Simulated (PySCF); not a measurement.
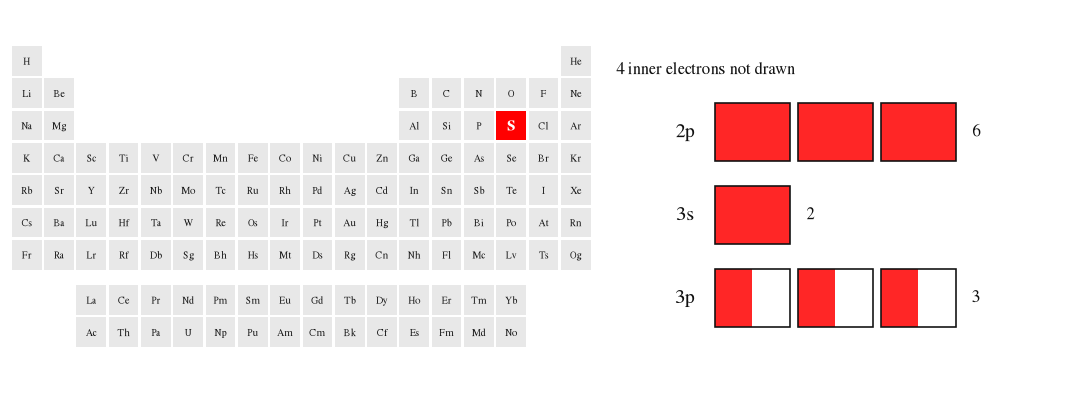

Figure 1. Left, the place of sulfur in the periodic table; right, the outer shells of the nominal configuration: a box for each of the 2l + 1 orbitals, shaded by the share of the shell that is filled, with the electron count at the right.

S⁺: atomic calculation

S⁺, configuration 1s2 2s2 2p6 3s2 3p3, multiplicity 4. Computed at this level: unrestricted CCSD(T), def2-TZVP, non-relativistic, point nucleus (PySCF).

## Input file
```python
from pyscf import gto, scf, dft, mp, cc
import basis_set_exchange as bse
mol = gto.M(atom="S 0 0 0", charge=1, spin=3, symmetry="D2h",
            basis=gto.basis.parse(bse.get_basis("def2-TZVP", elements=["S"], fmt="nwchem", header=False)))
mf = scf.UHF(mol)
mf.irrep_nelec = {'Ag': (3, 3), 'B1u': (2, 1), 'B2u': (2, 1), 'B3u': (2, 1)}
mf.kernel()
mycc = cc.CCSD(mf, frozen=5).run()
mycc.ccsd_t()
```

The script is an equivalent of what the driver set up; the driver computed the properties (radii, ⟨L²⟩, response) afterwards. It also set what the script leaves out: max_cycle = 50, level_shift = 0.5, guess = minao. It held the occupations shell by shell, which the script's counts by irreducible representation don't always enforce.

The run was one of a batch that the task file lists, launched with:
```bash
OMP_NUM_THREADS=1 python <driver script> TASK.json OUT
```

## Log (extracts)
```
CC2 = 0
CCSD nocc = (np.int64(4), np.int64(1)), nmo = (32, 32)
frozen orbitals [[0, 1, 2, 3, 4], [0, 1, 2, 3, 4]]
max_cycle = 100
direct = 0
conv_tol = 1e-08
conv_tol_normt = 1e-06
diis_space = 8
diis_start_cycle = 0
Init t2, MP2 energy = -0.0876361985786739
Init E_corr(UCCSD) = -0.0876361986734952
cycle = 1  E_corr(UCCSD) = -0.103265676478581  dE = -0.0156294778  norm(t1,t2) = 0.0413696
cycle = 2  E_corr(UCCSD) = -0.10649053430509  dE = -0.00322485783  norm(t1,t2) = 0.0117956
cycle = 3  E_corr(UCCSD) = -0.107774103767204  dE = -0.00128356946  norm(t1,t2) = 0.00424581
cycle = 4  E_corr(UCCSD) = -0.107754253228606  dE = 1.98505386e-05  norm(t1,t2) = 0.000574288
cycle = 5  E_corr(UCCSD) = -0.10775335528361  dE = 8.97944996e-07  norm(t1,t2) = 4.97143e-05
cycle = 6  E_corr(UCCSD) = -0.107752937084272  dE = 4.18199337e-07  norm(t1,t2) = 6.93058e-06
cycle = 7  E_corr(UCCSD) = -0.107753137890594  dE = -2.00806321e-07  norm(t1,t2) = 1.65831e-06
cycle = 8  E_corr(UCCSD) = -0.107753064811638  dE = 7.30789559e-08  norm(t1,t2) = 2.30656e-07
cycle = 9  E_corr(UCCSD) = -0.10775307255748  dE = -7.74584194e-09  norm(t1,t2) = 4.26608e-08
UCCSD converged
E(UCCSD) = -397.2704367650167  E_corr = -0.1077530725574796
UCCSD(T) correction = -0.00349161549078442
```

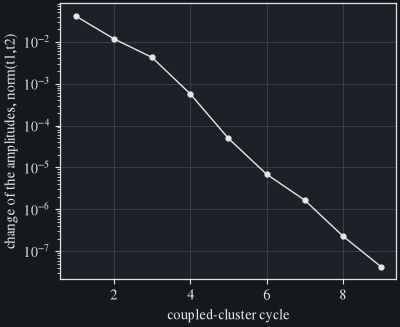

Figure 2. Convergence: change of the amplitudes, norm(t1,t2) against the coupled-cluster cycle. The residual falls at every step. It goes from 0.041 to 4.3×10⁻⁸ in 9 steps.

## Key numbers

- outcome: converged
- total energy: −397.273928 hartree
- CCSD correlation: −0.107753 hartree
- (T) correction: −0.003492 hartree
- CCSD energy: −397.270437 hartree
- T1 diagnostic: 0.003
- hardware: 1 thread of Arm Neoverse N1, 40 GiB of memory available, shared host
- wall time: 0.61 s

## Notes

Caveats: level shift left on, which raises the virtual orbital energies.
